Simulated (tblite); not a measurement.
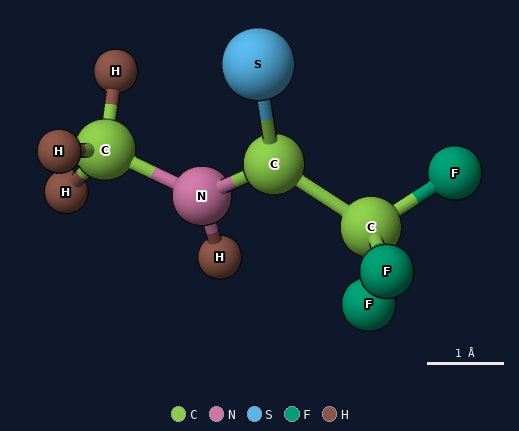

Fig. 1: The starting structure (ball-and-stick view, seen at a tilt). Bond lengths as drawn: C–C 1.53 Å, C–F 1.35 to 1.37 Å, C–H 1.10 Å, C–N 1.41 to 1.44 Å, C–S 1.67 Å and H–N 1.01 Å.

**C$_{3}$H$_{4}$F$_{3}$NS: geometry relaxation**

The run: geometry relaxation of C$_{3}$H$_{4}$F$_{3}$NS. Method and program: GFN2-xTB geometry optimisation, gas phase (tblite 0.8.0).

Input
```
{"job": {"xc": "GFN2-xTB", "basis": "xTB", "kind": "relax"}, "charge": 0, "multiplicity": 1}
C     -1.913300    -0.294400    -0.476400
N     -0.498800    -0.072800    -0.607900
C      0.416600     0.061400     0.459800
S     -0.022200     0.018400     2.074400
C      1.873700     0.281500     0.046700
F      2.374900     1.467700     0.472200
F      2.706300    -0.692000     0.484900
F      2.010800     0.298800    -1.317100
H     -2.368200     0.546300     0.058400
H     -2.110800    -1.222600     0.072900
H     -2.350800    -0.363800    -1.481000
H     -0.117000    -0.029200    -1.539900
```

The first line tells a small driver script what to run in tblite; the rest is the geometry in Å.

Launched with:
```bash
OMP_NUM_THREADS=1 python <driver script> task.json out
```

Output
```
step      E/eV     max force
  0    -784.10490    2.785
  1    -784.24527    0.842
  2    -784.27183    0.416
  3    -784.28942    0.319
  4    -784.29726    0.268
  5    -784.30449    0.222
  6    -784.31115    0.245
  7    -784.31488    0.139
  8    -784.31704    0.122
  9    -784.31919    0.124
 10    -784.32145    0.145
 11    -784.32334    0.146
 12    -784.32481    0.112
 13    -784.32623    0.106
 14    -784.32788    0.127
 15    -784.32946    0.125
 16    -784.33044    0.078
 17    -784.33096    0.076
 18    -784.33133    0.060
 19    -784.33164    0.049
 20    -784.33190    0.040
 21    -784.33209    0.039
 22    -784.33224    0.030
 23    -784.33238    0.026
 24    -784.33247    0.024
 25    -784.33252    0.019
 26    -784.33255    0.017
 27    -784.33259    0.016
 28    -784.33262    0.011
 29    -784.33263    0.007
 30    -784.33264    0.006
 31    -784.33264    0.007
 32    -784.33264    0.004
 33    -784.33264    0.002
 34    -784.23382    1.324
 35    -784.30318    0.703
 36    -784.32682    0.482
 37    -784.33041    0.224
 38    -784.33209    0.110
 39    -784.33247    0.063
 40    -784.33275    0.032
 41    -784.33282    0.028
 42    -784.33293    0.029
 43    -784.33301    0.033
 44    -784.33308    0.026
 45    -784.33314    0.020
 46    -784.33320    0.020
 47    -784.33324    0.018
 48    -784.33328    0.017
 49    -784.33332    0.016
 50    -784.33335    0.014
 51    -784.33338    0.011
 52    -784.33339    0.012
 53    -784.33341    0.009
 54    -784.33342    0.008
 55    -784.33342    0.006
 56    -784.33343    0.008
 57    -784.33344    0.008
 58    -784.33344    0.005
 59    -784.33344    0.004
 60    -784.33345    0.004
 61    -784.33345    0.005
 62    -784.33345    0.005
 63    -784.33345    0.004
 64    -784.33346    0.004
 65    -784.33346    0.004
 66    -784.33346    0.005
 67    -784.33347    0.006
 68    -784.33347    0.007
 69    -784.33348    0.008
 70    -784.33349    0.009
 71    -784.33350    0.012
 72    -784.33351    0.014
 73    -784.33353    0.016
 74    -784.33355    0.017
 75    -784.33358    0.018
 76    -784.33361    0.017
 77    -784.33366    0.023
 78    -784.33372    0.024
 79    -784.33377    0.022
 80    -784.33383    0.021
 81    -784.33387    0.020
 82    -784.33389    0.032
 83    -784.33395    0.018
 84    -784.33399    0.015
 85    -784.33415    0.037
 86    -784.33425    0.041
 87    -784.33445    0.040
 88    -784.33440    0.078
 89    -784.33465    0.023
 90    -784.33471    0.021
 91    -784.33428    0.149
 92    -784.33501    0.021
 93    -784.33517    0.021
 94    -784.33409    0.220
 95    -784.33555    0.023
 96    -784.33570    0.026
 97    -784.33563    0.119
 98    -784.33599    0.032
 99    -784.33610    0.033
100    -784.33626    0.086
101    -784.33650    0.034
102    -784.33667    0.032
103    -784.33705    0.031
104    -784.33715    0.033
105    -784.33727    0.032
106    -784.33743    0.039
107    -784.33763    0.032
108    -784.33777    0.048
109    -784.33789    0.025
110    -784.33797    0.033
111    -784.33804    0.025
112    -784.33808    0.019
113    -784.33811    0.014
114    -784.33812    0.010
115    -784.33812    0.007
116    -784.33813    0.007
117    -784.33814    0.010
118    -784.33816    0.014
119    -784.33818    0.015
120    -784.33821    0.023
121    -784.33825    0.022
122    -784.33831    0.025
123    -784.33840    0.018
124    -784.33846    0.025
125    -784.33851    0.017
126    -784.33855    0.012
127    -784.33858    0.012
128    -784.33860    0.012
129    -784.33862    0.010
130    -784.33863    0.013
131    -784.33864    0.008
132    -784.33865    0.010
133    -784.33866    0.005
134    -784.33866    0.005
135    -784.33866    0.004
136    -784.33867    0.004
137    -784.33867    0.004
138    -784.33867    0.004
139    -784.33867    0.003
140    -784.33867    0.003
```

Trajectory as extended XYZ (Å, eV, eV/Å), 12 frames, from step=0 to step=140
```
12
Properties=species:S:1:pos:R:3:forces:R:3 step=0 energy=-784.10490
C    -1.9133   -0.2944   -0.4764    0.0140   0.0520  -0.0010
N    -0.4988   -0.0728   -0.6079    2.0810   0.2380   1.8350
C     0.4166    0.0614    0.4598   -1.9600  -0.2210  -0.6360
S    -0.0222    0.0184    2.0744    0.4300   0.0220  -1.6590
C     1.8737    0.2815    0.0467    0.2080   0.0840  -0.2350
F     2.3749    1.4677    0.4722   -0.3680  -0.8030  -0.1650
F     2.7063   -0.6920    0.4849   -0.5680   0.6220  -0.1830
F     2.0108    0.2988   -1.3171   -0.0590  -0.0290   0.6850
H    -2.3682    0.5463    0.0584   -0.0140  -0.1680   0.0300
H    -2.1108   -1.2226    0.0729    0.0180   0.1880  -0.0110
H    -2.3508   -0.3638   -1.4810    0.1670   0.0140   0.3530
H    -0.1170   -0.0292   -1.5399    0.0520   0.0010  -0.0120
12
Properties=species:S:1:pos:R:3:forces:R:3 step=12 energy=-784.32481
C    -1.8703   -0.2859   -0.4588   -0.0090   0.0080   0.0300
N    -0.4570   -0.0734   -0.6199    0.0020  -0.0110  -0.0190
C     0.3754    0.0601    0.4163    0.0180   0.0160  -0.0430
S    -0.0428    0.0109    1.9933   -0.0670  -0.0130  -0.0540
C     1.8301    0.2782    0.0356    0.0660   0.0100  -0.0290
F     2.3027    1.4436    0.4807    0.0370  -0.0090   0.0850
F     2.6236   -0.6913    0.4944    0.0410   0.0220   0.0730
F     2.0115    0.2982   -1.3040   -0.0310  -0.0130  -0.0640
H    -2.3107    0.5426    0.0997   -0.0130   0.0120  -0.0150
H    -2.0511   -1.1991    0.1127    0.0040  -0.0050  -0.0330
H    -2.3222   -0.3588   -1.4446   -0.0560  -0.0160   0.0960
H    -0.0880   -0.0259   -1.5584    0.0080   0.0000  -0.0280
12
Properties=species:S:1:pos:R:3:forces:R:3 step=25 energy=-784.33252
C    -1.8659   -0.2844   -0.4495   -0.0050   0.0000   0.0060
N    -0.4560   -0.0735   -0.6495   -0.0050  -0.0010  -0.0060
C     0.3754    0.0609    0.3881   -0.0010   0.0000  -0.0060
S    -0.0843    0.0046    1.9541    0.0180   0.0030   0.0050
C     1.8388    0.2793    0.0380   -0.0120  -0.0010   0.0050
F     2.3048    1.4404    0.5035   -0.0020  -0.0040   0.0010
F     2.6255   -0.6875    0.5163   -0.0040   0.0040  -0.0020
F     2.0380    0.3016   -1.2993    0.0070  -0.0010   0.0110
H    -2.2897    0.5455    0.1196    0.0010   0.0150  -0.0050
H    -2.0278   -1.1949    0.1314    0.0040  -0.0130  -0.0090
H    -2.3590   -0.3646   -1.4129   -0.0030  -0.0030   0.0060
H    -0.0987   -0.0280   -1.5929    0.0000   0.0000  -0.0060
12
Properties=species:S:1:pos:R:3:forces:R:3 step=38 energy=-784.33209
C    -1.8671   -0.2933   -0.4518   -0.0090   0.0170  -0.0150
N    -0.4618   -0.0703   -0.6547    0.1000  -0.0160   0.0420
C     0.3729    0.0579    0.3812    0.0510   0.0210   0.0300
S    -0.0796    0.0171    1.9503    0.0260  -0.0030   0.0120
C     1.8384    0.2786    0.0362   -0.0230   0.0070  -0.0120
F     2.2972    1.4433    0.5003   -0.0040  -0.0160   0.0010
F     2.6267   -0.6838    0.5222   -0.0230   0.0120   0.0000
F     2.0470    0.2968   -1.2996   -0.0160  -0.0090   0.0040
H    -2.2140    0.3713    0.3407   -0.0490  -0.0010  -0.0160
H    -2.0515   -1.3212   -0.1315   -0.0230  -0.0100  -0.0140
H    -2.3966   -0.0909   -1.3775   -0.0430  -0.0060   0.0140
H    -0.0971   -0.0889   -1.5954    0.0120   0.0040  -0.0460
12
Properties=species:S:1:pos:R:3:forces:R:3 step=50 energy=-784.33335
C    -1.8685   -0.2945   -0.4548    0.0060   0.0030   0.0040
N    -0.4587   -0.0756   -0.6474   -0.0030  -0.0030  -0.0020
C     0.3760    0.0607    0.3879   -0.0050   0.0000  -0.0010
S    -0.0652    0.0189    1.9598   -0.0040   0.0030  -0.0010
C     1.8382    0.2800    0.0350    0.0060   0.0010   0.0080
F     2.3022    1.4432    0.4965   -0.0020   0.0120  -0.0020
F     2.6249   -0.6830    0.5214    0.0050  -0.0110  -0.0070
F     2.0423    0.2952   -1.3012   -0.0080  -0.0060   0.0010
H    -2.2256    0.3694    0.3336   -0.0100  -0.0010   0.0050
H    -2.0604   -1.3230   -0.1394    0.0040   0.0010  -0.0050
H    -2.3971   -0.0912   -1.3814    0.0100   0.0020   0.0010
H    -0.0937   -0.0836   -1.5894   -0.0010   0.0000   0.0010
12
Properties=species:S:1:pos:R:3:forces:R:3 step=63 energy=-784.33345
C    -1.8680   -0.2945   -0.4550   -0.0020   0.0000   0.0010
N    -0.4582   -0.0749   -0.6447    0.0010  -0.0010   0.0000
C     0.3761    0.0611    0.3909    0.0010   0.0020  -0.0010
S    -0.0662    0.0220    1.9624    0.0010   0.0010  -0.0010
C     1.8383    0.2794    0.0355   -0.0030   0.0000  -0.0020
F     2.3031    1.4437    0.4934    0.0000  -0.0040  -0.0010
F     2.6268   -0.6837    0.5190   -0.0030   0.0030   0.0000
F     2.0371    0.2926   -1.3018    0.0020  -0.0010   0.0020
H    -2.2287    0.3665    0.3342    0.0000  -0.0010   0.0030
H    -2.0598   -1.3243   -0.1439    0.0000  -0.0010  -0.0020
H    -2.3934   -0.0888   -1.3828    0.0020   0.0010   0.0010
H    -0.0926   -0.0825   -1.5865    0.0010  -0.0010  -0.0010
12
Properties=species:S:1:pos:R:3:forces:R:3 step=76 energy=-784.33361
C    -1.8675   -0.2983   -0.4561    0.0020   0.0040   0.0040
N    -0.4589   -0.0694   -0.6425   -0.0100  -0.0070  -0.0060
C     0.3746    0.0730    0.3929   -0.0130  -0.0020  -0.0030
S    -0.0657    0.0450    1.9652   -0.0010   0.0060   0.0030
C     1.8368    0.2807    0.0352    0.0110  -0.0010   0.0000
F     2.3115    1.4450    0.4815   -0.0010   0.0050   0.0140
F     2.6165   -0.6850    0.5276    0.0170   0.0000   0.0030
F     2.0363    0.2804   -1.3017    0.0020  -0.0050  -0.0150
H    -2.2256    0.3355    0.3557   -0.0030   0.0050   0.0090
H    -2.0566   -1.3383   -0.1792   -0.0060   0.0010  -0.0120
H    -2.3958   -0.0605   -1.3749   -0.0020  -0.0070   0.0020
H    -0.0911   -0.0916   -1.5833    0.0040   0.0010   0.0010
12
Properties=species:S:1:pos:R:3:forces:R:3 step=89 energy=-784.33465
C    -1.8702   -0.3145   -0.4602    0.0020  -0.0040   0.0050
N    -0.4622   -0.0726   -0.6328    0.0090  -0.0120   0.0060
C     0.3694    0.1110    0.3977    0.0110   0.0080   0.0030
S    -0.0601    0.1790    1.9718   -0.0070  -0.0130   0.0000
C     1.8373    0.2793    0.0341   -0.0070   0.0070   0.0020
F     2.3276    1.4515    0.4405    0.0170  -0.0030  -0.0040
F     2.5989   -0.6811    0.5655   -0.0020   0.0150  -0.0010
F     2.0437    0.2245   -1.3012   -0.0160   0.0050   0.0110
H    -2.2034    0.1779    0.4528    0.0180   0.0120   0.0030
H    -2.0679   -1.3847   -0.3648   -0.0140  -0.0070  -0.0100
H    -2.4147    0.0792   -1.3147    0.0050   0.0070  -0.0070
H    -0.0839   -0.1328   -1.5682   -0.0140  -0.0160  -0.0080
12
Properties=species:S:1:pos:R:3:forces:R:3 step=101 energy=-784.33650
C    -1.8692   -0.3265   -0.4620   -0.0150  -0.0010   0.0010
N    -0.4557   -0.1166   -0.6234   -0.0030   0.0160   0.0050
C     0.3670    0.1292    0.4014   -0.0020   0.0020  -0.0010
S    -0.0640    0.2701    1.9706   -0.0070  -0.0110  -0.0060
C     1.8347    0.2852    0.0351    0.0050   0.0010  -0.0030
F     2.3314    1.4637    0.4128    0.0040   0.0020  -0.0060
F     2.5930   -0.6650    0.5891    0.0060   0.0020  -0.0060
F     2.0373    0.1972   -1.2987    0.0130   0.0070   0.0000
H    -2.1638    0.0618    0.5126   -0.0210  -0.0160  -0.0200
H    -2.1067   -1.3923   -0.5069   -0.0020   0.0270   0.0050
H    -2.4099    0.1945   -1.2508    0.0050  -0.0020   0.0210
H    -0.0795   -0.1850   -1.5594    0.0180  -0.0270   0.0100
12
Properties=species:S:1:pos:R:3:forces:R:3 step=114 energy=-784.33812
C    -1.8714   -0.3291   -0.4632    0.0010  -0.0030   0.0010
N    -0.4519   -0.1506   -0.6117    0.0000   0.0020  -0.0030
C     0.3668    0.1392    0.4046    0.0020   0.0050   0.0010
S    -0.0659    0.3366    1.9672   -0.0010   0.0020  -0.0030
C     1.8348    0.2925    0.0332    0.0000  -0.0010  -0.0010
F     2.3270    1.4789    0.3910    0.0010  -0.0040   0.0010
F     2.5987   -0.6458    0.6001   -0.0020   0.0000   0.0020
F     2.0372    0.1850   -1.2993   -0.0010  -0.0010  -0.0010
H    -2.1515   -0.0405    0.5487    0.0010  -0.0040  -0.0080
H    -2.1429   -1.3735   -0.6271   -0.0020   0.0030   0.0010
H    -2.4002    0.2947   -1.1839    0.0040  -0.0050   0.0080
H    -0.0661   -0.2709   -1.5389   -0.0020   0.0050   0.0030
12
Properties=species:S:1:pos:R:3:forces:R:3 step=127 energy=-784.33858
C    -1.8699   -0.3417   -0.4619   -0.0110  -0.0020   0.0010
N    -0.4501   -0.1641   -0.6071    0.0010   0.0010   0.0010
C     0.3631    0.1674    0.4009    0.0000  -0.0030   0.0050
S    -0.0743    0.4234    1.9537   -0.0070   0.0020  -0.0070
C     1.8343    0.2943    0.0328   -0.0010  -0.0020  -0.0010
F     2.3442    1.4784    0.3714   -0.0020  -0.0010   0.0000
F     2.5802   -0.6460    0.6209    0.0030  -0.0010  -0.0030
F     2.0406    0.1584   -1.2965    0.0020   0.0020   0.0000
H    -2.1370   -0.1516    0.5764    0.0020   0.0010  -0.0090
H    -2.1507   -1.3618   -0.7281    0.0060   0.0070   0.0030
H    -2.4036    0.3551   -1.1098    0.0050  -0.0040   0.0100
H    -0.0624   -0.2955   -1.5320    0.0010  -0.0010  -0.0010
12
Properties=species:S:1:pos:R:3:forces:R:3 step=140 energy=-784.33867
C    -1.8687   -0.3470   -0.4602    0.0010  -0.0010  -0.0010
N    -0.4477   -0.1780   -0.6045   -0.0010   0.0020  -0.0010
C     0.3614    0.1782    0.3983    0.0000  -0.0020  -0.0010
S    -0.0840    0.4695    1.9424    0.0020   0.0020   0.0000
C     1.8341    0.2956    0.0324    0.0000   0.0000   0.0010
F     2.3484    1.4794    0.3641    0.0020   0.0000   0.0010
F     2.5750   -0.6444    0.6277   -0.0010   0.0000   0.0000
F     2.0422    0.1499   -1.2956   -0.0010   0.0020   0.0010
H    -2.1279   -0.2098    0.5881    0.0010   0.0010   0.0000
H    -2.1590   -1.3479   -0.7805   -0.0020  -0.0010   0.0000
H    -2.4005    0.3897   -1.0641    0.0000  -0.0010   0.0000
H    -0.0588   -0.3186   -1.5276    0.0000  -0.0010   0.0010
```

Summary

| quantity | value |
| --- | --- |
| outcome | converged |
| total energy | −784.3387 eV |
| hardware | 1 CPU thread, shared host |
| wall time | 0.51 s |
| peak memory | 0.17 GiB |

Hardware: one thread of Arm Neoverse V1. The machine was shared with other jobs.
